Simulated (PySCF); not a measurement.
```xyz
14

N     2.6815   -1.0330    0.2945
C     2.1141    0.0897    0.2072
C     0.6666    0.1877    0.0597
C     0.0050    1.3854   -0.0414
C    -1.3419    1.5299   -0.1800
C    -2.1130    0.3689   -0.2222
C    -1.4965   -0.8698   -0.1254
C    -0.1288   -0.9702    0.0137
H     3.6929   -1.0044    0.3942
H     2.6332    1.0576    0.2316
H    -1.8086    2.5007   -0.2556
H    -3.1856    0.4438   -0.3299
H    -2.0978   -1.7672   -0.1603
H     0.3783   -1.9198    0.0917
```

Geometry: GFN2-xTB.

All numbers below come from UKS B3LYP, pcH-1 on C H N, non-relativistic, mean-field spin-orbit, GIAO (PySCF 2.14.0, density-fitted response routines).

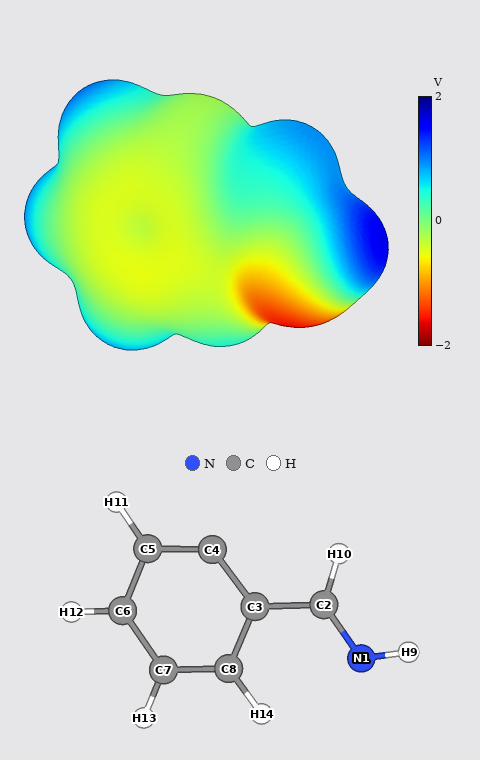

C$_{7}$H$_{6}$N (SMILES [H]/N=C/c1[c]cccc1) (doublet). The molecular electrostatic potential painted on the density surface at 0.002 e/bohr³, seen at a tilt; the colour scale runs from red (negative) to blue (positive). The bare structure is drawn below in the same view.

Which sites attract a positive test charge, and which a negative one?

A positive charge is drawn to the negative regions and a negative charge to the positive ones. The most negative region (about −1.6 V) lies over N1, the most positive (about +1.6 V) over H9. N1 is a likely acceptor of a hydrogen bond.

Timing: the PySCF run behind this (14 atoms in its input) took 58 s on one thread of Arm Neoverse V2, with a peak memory of 0.96 GiB. The host was shared, so the time is rough.
